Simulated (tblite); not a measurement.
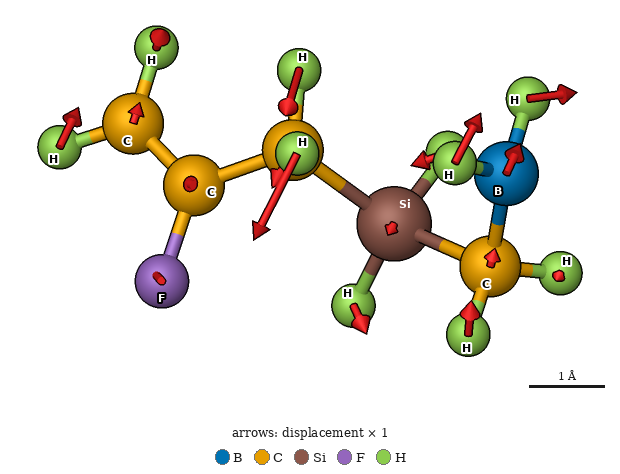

This is a relaxation of C4H10BFSi. The starting structure is drawn; red arrows show the displacements, at their true length. The two geometries are superimposed by the best rigid fit.

The picture is a ball-and-stick view, seen at a tilt.

Method: GFN2-xTB geometry optimisation, gas phase in tblite 0.8.0. 

**Which element moves most?**

Hydrogen: up to 1.32 Å, against 0.88 Å for fluorine.

**What did the optimiser do to the structure, and how much energy did it gain?**

The energy falls by 66.1 kJ/mol in 161 geometry steps. The atom that moves furthest after the best rigid fit is an H atom (1.32 Å). Largest moves by element: H 1.32 Å, F 0.88 Å, C 0.64 Å, B 0.56 Å, Si 0.21 Å. Some distances before and after: C–Si 1.859 → 1.919 Å, B–C 1.601 → 1.546 Å, C–H 1.132 → 1.092 Å, C–Si 1.878 → 1.918 Å. Among the angles between lasting bonds that change: C–C–F 122.4° → 112.5°, C–C–C 120.1° → 128.8°, B–C–H 105.7° → 113.6°. Among other motions, groups turn about C–Si by about 55°, C–Si by about 25°.

The GFN2-xTB geometry optimisation behind this (17 atoms in its input) took 1.1 s of wall time on one thread of Arm Neoverse V1, with a peak memory of 0.18 GiB. The host was shared with other jobs, which can slow a run.
